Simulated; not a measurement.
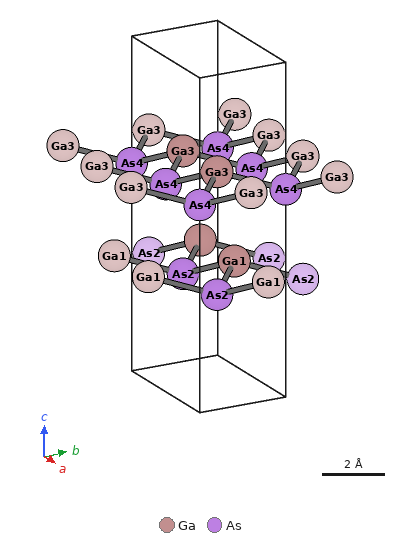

The starting structure (ball-and-stick view of the 2 × 1 repeat of the cell, with the vacuum cut short, seen slightly off an axis; neighbours outside the cell are drawn fainter; atoms are numbered from 1 in the order of the input). An atom can appear more than once, as a periodic image. Near neighbours in the periodic cell (some may lie outside the picture): Ga has 3 As at 2.43 Å; As has 3 Ga at 2.43 Å.

**Geometry relaxation, with input and output: GaAs (part 1 of 2)**

GaAs (slab, 4 atoms in the cell), computed with DFT PBE+D3(BJ), scalar-relativistic, plane waves, PAW, PAW set soft_1, no spin polarisation.

The input holds or restrains some coordinates. Forces given for the steps count only the free coordinates. Figures and captions count atoms from 1; the log counts them from 0 in places.

**Input**
```yaml
crystal:
  lattice:
    - [4.0241507618, 0.0, 0.0]
    - [-2.0120753809, 3.4850167884, 0.0]
    - [0.0, 0.0, 18.675206359]
  atoms:
    - { symbol: Ga, position: [0.3333333333, 0.6666666667, 0.2788985333] }
    - { symbol: As, position: [0.6666666667, 0.3333333333, 0.2409611928] }
    - { symbol: Ga, position: [0.6666666667, 1.3333333333, 0.4584650677] }
    - { symbol: As, position: [1.0, 1.0, 0.4212183107] }
basis:
  ecutwfc: 420
kpoints:
  mp_grid: { grid: [9, 9, 1] }
hamiltonian:
  xc: pbe
  pseudopotentials: { kind: paw, paw: { folder: soft_1 } }
  dispersion: d3bj
scf:
  occupations: { method: gaussian, width: 0.05 }
output:
  forces: true
  eigenvalues: true
relax:
  adjacent_minimum: "off"
  f_tol: 0.003
  max_steps: 20
  constraints: [{ site: 1 }, { sites: [0, 2, 3], fix: xy }]
efield:
  axis: 3
  dipole_correction: true
  ramp_width: 0.04
```

Machine: 1 thread of Intel Xeon @ 2.50GHz (Skylake/Cascade Lake), 32 GiB of memory available, shared host.

Launch command:
```bash
dft run input.yaml --threads 1 --pin off --max-ram 3072MiB --backend cpu --events-out ev --progress --plain --runs-dir out
```

**Log**
```
Engine: dft, x86_64-unknown-linux-gnu
Pseudopotentials: kind: paw
Pseudopotential: Ga, paw, valence charge 13, recommended cutoff 420 eV (normal), [file]
Pseudopotential: As, paw, valence charge 15, recommended cutoff 420 eV (normal), [file]
Functional definition: PBE
  parameter kappa = 0.804
  parameter beta = 0.06672455060314922
  exchange = pbe_x(kappa = kappa, mu = beta*pi^2/3)
  correlation = pbe_c(beta = beta)
Crystal: 4 atoms, lattice volume = 261.905 Å³
Basis set: ecut = 420 eV, 5151 PW (Γ), exchange–correlation on 54×54×250 points (8 copies of the dense FFT grid, shifted against one another)
Bands: 34, of which v1, the nominal top of the filled ones, is band 28 counted from 1 (27 counted from 0)
Symmetry: 6 space group operations
Space group: P3m1 (ITA 156), of the structure as read, at distance tolerance 6.4e-5 Å
k-points: 12 of 81 (time reversal used)
Non-local potential: Ga, projectors of the file, l = 0: 2, l = 1: 2, l = 2: 3, l = 3: 1
Non-local potential: As, projectors of the file, l = 0: 2, l = 1: 2, l = 2: 3, l = 3: 1
PAW form: soft (Blöchl's): semilocal exchange-correlation on the pseudo side does not see the compensation charge
PAW one-centre angular grid: Ga, 590 points (default); XC on 64 Gauss nodes
PAW one-centre angular grid: As, 590 points (default); XC on 64 Gauss nodes
Initial density: superposition of atomic densities (neutral atoms: chi_scale 0, normalization atom)
Initial wavefunctions: pseudopotential atomic-orbital guess
Functional: x = pbe(κ = 0.804, μ = 0.2195149727645171), c = pbe(β = 0.06672455060314922)
SCF iter   1: F=—  HF=-17279.439171 eV  |F-HF|=—  |Δ(HF+E_count)|=         —  Δρ=2.25e-2  dr2=2.46e0  ethr=3.10e-3  p=-0.000 e·Å  D=-1.29e-6 V/Å  ΔV_dip=0.00 eV  dr2_dipole=3.58e-1  V_vac-E_F(+/−)=6.02/6.02 eV  ⟨swp⟩=6.8  Hψ=1820  notcnv=0
efield: sawtooth ramp at fractional position 0.8297 (placed from the atoms, in the widest stretch of the axis that holds none; the zero of the levels goes with the place), width 0.0400; the density the first Hamiltonian is built on has a dipole p = -0.000 e·Å; the dipole correction subtracts the counter field D = -1.29e-6 V/Å, which shifts the + side's vacuum level by +0.00 eV against the − side's; the planar-averaged density in the ramp window peaks in size at 1.7e-6 e/Å³
preconditioner: auto → Resta (q_TF=auto, 2.110 Å⁻¹)  ε∞=2.0  [insulator: Δε(μ)=1.161 eV  Ē_g=13.622 eV  σ=0.050 eV  W_gap=1.00  n_scr=54 (ndim 8)  ℏωp=13.8 eV  f_vac=0.589  D(μ)=0.00/eV (n_scr^D=0)  ε∞_Penn≈2.0  vacuum switching on, ρ_ref=1.3e-2 e/Å³]
SCF iter   2: F=—  HF=-17279.293192 eV  |F-HF|=—  |Δ(HF+E_count)|=   1.46e-1  Δρ=1.38e-2  dr2=4.04e0  ethr=3.10e-3  p=0.271 e·Å  D=1.87e-1 V/Å  ΔV_dip=-3.50 eV  dr2_dipole=1.84e0  V_vac-E_F(+/−)=3.10/6.60 eV  ⟨swp⟩=4.3  Hψ=841  notcnv=0  defer=14
preconditioner: auto → LDOS  [insulator: Δε(μ)=0.125 eV  Ē_g=13.803 eV  σ=0.050 eV  W_gap=0.67  n_scr=54 (ndim 8)  ℏωp=13.8 eV  f_vac=0.594  D(μ)=1.56/eV (n_scr^D=6)  ε∞_Penn≈2.0  β→1.0]
SCF iter   3: F=—  HF=-17278.911124 eV  |F-HF|=—  |Δ(HF+E_count)|=   3.82e-1  Δρ=5.59e-3  dr2=8.96e-2  ethr=3.10e-3  p=0.095 e·Å  D=6.57e-2 V/Å  ΔV_dip=-1.23 eV  dr2_dipole=4.53e-4  V_vac-E_F(+/−)=4.39/5.61 eV  ⟨swp⟩=3.0  Hψ=605  notcnv=0  defer=17
SCF iter   4: F=—  HF=-17278.915814 eV  |F-HF|=—  |Δ(HF+E_count)|=   4.69e-3  Δρ=2.30e-3  dr2=3.39e-2  ethr=1.60e-4  p=0.122 e·Å  D=8.43e-2 V/Å  ΔV_dip=-1.57 eV  dr2_dipole=4.00e-3  V_vac-E_F(+/−)=3.72/5.29 eV  ⟨swp⟩=3.0  Hψ=817  notcnv=0  defer=17
SCF iter   5: F=—  HF=-17278.902564 eV  |F-HF|=—  |Δ(HF+E_count)|=   1.33e-2  Δρ=7.55e-4  dr2=5.65e-3  ethr=6.06e-5  p=0.109 e·Å  D=7.56e-2 V/Å  ΔV_dip=-1.41 eV  dr2_dipole=1.15e-3  V_vac-E_F(+/−)=3.90/5.32 eV  ⟨swp⟩=2.5  Hψ=670  notcnv=0  defer=17
SCF iter   6: F=—  HF=-17278.902157 eV  |F-HF|=—  |Δ(HF+E_count)|=   4.07e-4  Δρ=3.41e-4  dr2=1.11e-3  ethr=1.01e-5  p=0.106 e·Å  D=7.34e-2 V/Å  ΔV_dip=-1.37 eV  dr2_dipole=2.18e-4  V_vac-E_F(+/−)=3.88/5.25 eV  ⟨swp⟩=2.0  Hψ=445  notcnv=0  defer=17
SCF iter   7: F=—  HF=-17278.902094 eV  |F-HF|=—  |Δ(HF+E_count)|=   6.33e-5  Δρ=1.01e-4  dr2=3.83e-5  ethr=1.98e-6  p=0.104 e·Å  D=7.16e-2 V/Å  ΔV_dip=-1.34 eV  dr2_dipole=2.54e-6  V_vac-E_F(+/−)=3.92/5.26 eV  ⟨swp⟩=2.0  Hψ=450  notcnv=0  defer=17
SCF iter   8: F=—  HF=-17278.902080 eV  |F-HF|=—  |Δ(HF+E_count)|=   1.40e-5  Δρ=2.60e-5  dr2=3.73e-6  ethr=6.84e-8  p=0.103 e·Å  D=7.13e-2 V/Å  ΔV_dip=-1.33 eV  dr2_dipole=1.07e-6  V_vac-E_F(+/−)=3.92/5.25 eV  ⟨swp⟩=2.0  Hψ=561  notcnv=0  defer=17
SCF iter   9: F=—  HF=-17278.902080 eV  |F-HF|=—  |Δ(HF+E_count)|=   7.74e-7  Δρ=9.91e-6  dr2=6.94e-7  ethr=6.66e-9  p=0.103 e·Å  D=7.13e-2 V/Å  ΔV_dip=-1.33 eV  dr2_dipole=2.75e-7  V_vac-E_F(+/−)=3.92/5.25 eV  ⟨swp⟩=2.2  Hψ=585  notcnv=0  defer=17
SCF iter  10: F=-17278.902080 eV  HF=-17278.902080 eV  |F-HF|=3.66e-8  |Δ(HF+E_count)|=   6.63e-8  Δρ=2.90e-6  dr2=5.30e-8  ethr=4.02e-10  p=0.103 e·Å  D=7.14e-2 V/Å  ΔV_dip=-1.33 eV  dr2_dipole=1.40e-8  V_vac-E_F(+/−)=3.92/5.25 eV  ⟨swp⟩=14.0  Hψ=1996  notcnv=0
SCF 1 converged in 10 iterations: F = -17278.902080 eV  dr2 = 5.30e-8
  greatest PAW one-centre occupation: 0.999 electrons in one spin orbital (limit 2), on the As atom at site 1 (counted from 0), in its partial waves of l = 2
relax step   1: F+E_penalty+E_count = -17278.90208036 eV  Δ(F+E_penalty+E_count) = +0.000e0 eV  max|allowed force component| = 2.782e-1 eV/Å  Δτ_max = 0.0000 Å  (10 SCF iters, dr2 threshold 2.25e-7 eV, accepted)
Initial density: handed on by an earlier stage of this run
Initial wavefunctions: those handed on with the density
iter 1 solved again at ethr=1.34e-4 eV; its pass at ethr=3.10e-3 eV (dr2=7.48e-2 eV) is discarded
SCF iter   1: F=—  HF=-17278.939994 eV  |F-HF|=—  |Δ(HF+E_count)|=         —  Δρ=6.52e-3  dr2=7.69e-2  ethr=1.34e-4  p=0.103 e·Å  D=7.14e-2 V/Å  ΔV_dip=-1.33 eV  dr2_dipole=2.27e-3  V_vac-E_F(+/−)=3.89/5.22 eV  ⟨swp⟩=1.0  Hψ=1579  notcnv=0  defer=19
efield: sawtooth ramp at fractional position 0.8297 (handed on by an earlier solve), width 0.0400; the density the first Hamiltonian is built on has a dipole p = 0.103 e·Å; the dipole correction subtracts the counter field D = 7.14e-2 V/Å, which shifts the + side's vacuum level by -1.33 eV against the − side's; the planar-averaged density in the ramp window peaks in size at 7.0e-6 e/Å³
preconditioner: auto → Resta (q_TF=auto, 2.110 Å⁻¹)  ε∞=2.0  [insulator: Δε(μ)=0.800 eV  Ē_g=13.901 eV  σ=0.050 eV  W_gap=1.00  n_scr=54 (ndim 8)  ℏωp=13.8 eV  f_vac=0.592  D(μ)=0.00/eV (n_scr^D=0)  ε∞_Penn≈2.0  vacuum switching on, ρ_ref=1.4e-2 e/Å³]
SCF iter   2: F=—  HF=-17278.932456 eV  |F-HF|=—  |Δ(HF+E_count)|=   7.54e-3  Δρ=3.00e-3  dr2=2.04e-2  ethr=1.34e-4  p=0.083 e·Å  D=5.75e-2 V/Å  ΔV_dip=-1.07 eV  dr2_dipole=4.00e-3  V_vac-E_F(+/−)=4.14/5.21 eV  ⟨swp⟩=3.0  Hψ=696  notcnv=0  defer=19
SCF iter   3: F=—  HF=-17278.931620 eV  |F-HF|=—  |Δ(HF+E_count)|=   8.35e-4  Δρ=1.77e-3  dr2=8.17e-3  ethr=3.65e-5  p=0.108 e·Å  D=7.46e-2 V/Å  ΔV_dip=-1.39 eV  dr2_dipole=2.28e-3  V_vac-E_F(+/−)=3.87/5.26 eV  ⟨swp⟩=2.1  Hψ=500  notcnv=0  defer=19
SCF iter   4: F=—  HF=-17278.932078 eV  |F-HF|=—  |Δ(HF+E_count)|=   4.57e-4  Δρ=8.88e-4  dr2=4.03e-3  ethr=1.46e-5  p=0.095 e·Å  D=6.54e-2 V/Å  ΔV_dip=-1.22 eV  dr2_dipole=7.96e-4  V_vac-E_F(+/−)=3.94/5.16 eV  ⟨swp⟩=2.0  Hψ=538  notcnv=0  defer=19
SCF iter   5: F=—  HF=-17278.931733 eV  |F-HF|=—  |Δ(HF+E_count)|=   3.45e-4  Δρ=3.04e-4  dr2=2.82e-4  ethr=7.20e-6  p=0.100 e·Å  D=6.89e-2 V/Å  ΔV_dip=-1.29 eV  dr2_dipole=3.86e-5  V_vac-E_F(+/−)=3.91/5.20 eV  ⟨swp⟩=2.0  Hψ=442  notcnv=0  defer=19
SCF iter   6: F=—  HF=-17278.931797 eV  |F-HF|=—  |Δ(HF+E_count)|=   6.36e-5  Δρ=7.60e-5  dr2=1.83e-5  ethr=5.03e-7  p=0.101 e·Å  D=6.99e-2 V/Å  ΔV_dip=-1.31 eV  dr2_dipole=1.15e-6  V_vac-E_F(+/−)=3.90/5.20 eV  ⟨swp⟩=2.7  Hψ=636  notcnv=0  defer=19
iter 7 did not close the SCF: its close was put off until two iterations running show no level that it waits for move by more than its bar (scf_convergence_deferred on its scf_iter line)
SCF iter   7: F=-17278.931798 eV  HF=-17278.931798 eV  |F-HF|=5.43e-7  |Δ(HF+E_count)|=   1.19e-6  Δρ=1.91e-5  dr2=7.26e-7  ethr=8.64e-9  p=0.101 e·Å  D=7.01e-2 V/Å  ΔV_dip=-1.31 eV  dr2_dipole=3.04e-9  V_vac-E_F(+/−)=3.90/5.21 eV  ⟨swp⟩=11.2  Hψ=2030  notcnv=0
SCF iter   8: F=-17278.931799 eV  HF=-17278.931799 eV  |F-HF|=2.25e-8  |Δ(HF+E_count)|=   6.57e-7  Δρ=5.38e-6  dr2=6.95e-8  ethr=1.30e-9  p=0.101 e·Å  D=7.01e-2 V/Å  ΔV_dip=-1.31 eV  dr2_dipole=1.25e-10  V_vac-E_F(+/−)=3.90/5.21 eV  ⟨swp⟩=3.5  Hψ=1585  notcnv=0
SCF 2 converged in 8 iterations: F = -17278.931799 eV  dr2 = 6.95e-8
  greatest PAW one-centre occupation: 0.999 electrons in one spin orbital (limit 2), on the As atom at site 3 (counted from 0), in its partial waves of l = 2
relax step   2: F+E_penalty+E_count = -17278.93179855 eV  Δ(F+E_penalty+E_count) = -2.972e-2 eV  max|allowed force component| = 1.105e-1 eV/Å  Δτ_max = 0.1946 Å  (8 SCF iters, dr2 threshold 4.84e-6 eV, accepted)
SCF iter   1: F=—  HF=-17278.935366 eV  |F-HF|=—  |Δ(HF+E_count)|=         —  Δρ=1.34e-3  dr2=3.30e-3  ethr=5.79e-5  p=0.101 e·Å  D=7.01e-2 V/Å  ΔV_dip=-1.31 eV  dr2_dipole=7.31e-5  V_vac-E_F(+/−)=3.89/5.20 eV  ⟨swp⟩=3.5  Hψ=911  notcnv=0  defer=19
efield: sawtooth ramp at fractional position 0.8297 (handed on by an earlier solve), width 0.0400; the density the first Hamiltonian is built on has a dipole p = 0.101 e·Å; the dipole correction subtracts the counter field D = 7.01e-2 V/Å, which shifts the + side's vacuum level by -1.31 eV against the − side's; the planar-averaged density in the ramp window peaks in size at 6.9e-6 e/Å³
preconditioner: auto → Resta (q_TF=auto, 2.110 Å⁻¹)  ε∞=2.0  [insulator: Δε(μ)=0.925 eV  Ē_g=13.910 eV  σ=0.050 eV  W_gap=1.00  n_scr=54 (ndim 8)  ℏωp=13.8 eV  f_vac=0.591  D(μ)=0.00/eV (n_scr^D=0)  ε∞_Penn≈2.0  vacuum switching on, ρ_ref=1.4e-2 e/Å³]
SCF iter   2: F=—  HF=-17278.934928 eV  |F-HF|=—  |Δ(HF+E_count)|=   4.38e-4  Δρ=6.23e-4  dr2=6.10e-4  ethr=5.88e-6  p=0.098 e·Å  D=6.75e-2 V/Å  ΔV_dip=-1.26 eV  dr2_dipole=1.40e-5  V_vac-E_F(+/−)=3.94/5.20 eV  ⟨swp⟩=2.5  Hψ=640  notcnv=0  defer=19
SCF iter   3: F=—  HF=-17278.934900 eV  |F-HF|=—  |Δ(HF+E_count)|=   2.87e-5  Δρ=3.07e-4  dr2=1.52e-4  ethr=1.09e-6  p=0.099 e·Å  D=6.87e-2 V/Å  ΔV_dip=-1.28 eV  dr2_dipole=1.75e-5  V_vac-E_F(+/−)=3.91/5.20 eV  ⟨swp⟩=2.0  Hψ=451  notcnv=0  defer=19
SCF iter   4: F=—  HF=-17278.934929 eV  |F-HF|=—  |Δ(HF+E_count)|=   2.94e-5  Δρ=7.22e-5  dr2=6.95e-5  ethr=2.72e-7  p=0.097 e·Å  D=6.72e-2 V/Å  ΔV_dip=-1.26 eV  dr2_dipole=3.21e-5  V_vac-E_F(+/−)=3.93/5.19 eV  ⟨swp⟩=2.0  Hψ=602  notcnv=0  defer=19
SCF iter   5: F=—  HF=-17278.934920 eV  |F-HF|=—  |Δ(HF+E_count)|=   9.01e-6  Δρ=4.21e-5  dr2=7.55e-6  ethr=1.24e-7  p=0.099 e·Å  D=6.82e-2 V/Å  ΔV_dip=-1.27 eV  dr2_dipole=1.57e-6  V_vac-E_F(+/−)=3.92/5.20 eV  ⟨swp⟩=2.0  Hψ=438  notcnv=0  defer=19
SCF iter   6: F=-17278.934921 eV  HF=-17278.934921 eV  |F-HF|=2.15e-7  |Δ(HF+E_count)|=   5.74e-7  Δρ=1.54e-5  dr2=4.82e-7  ethr=1.36e-9  p=0.099 e·Å  D=6.81e-2 V/Å  ΔV_dip=-1.27 eV  dr2_dipole=1.40e-8  V_vac-E_F(+/−)=3.92/5.19 eV  ⟨swp⟩=10.1  Hψ=1943  notcnv=0
SCF 3 converged in 6 iterations: F = -17278.934921 eV  dr2 = 4.82e-7
relax step   3: F+E_penalty+E_count = -17278.93492051 eV  Δ(F+E_penalty+E_count) = -3.122e-3 eV  max|allowed force component| = 2.787e-2 eV/Å  Δτ_max = 0.0420 Å  (6 SCF iters, dr2 threshold 7.63e-7 eV, accepted)
```
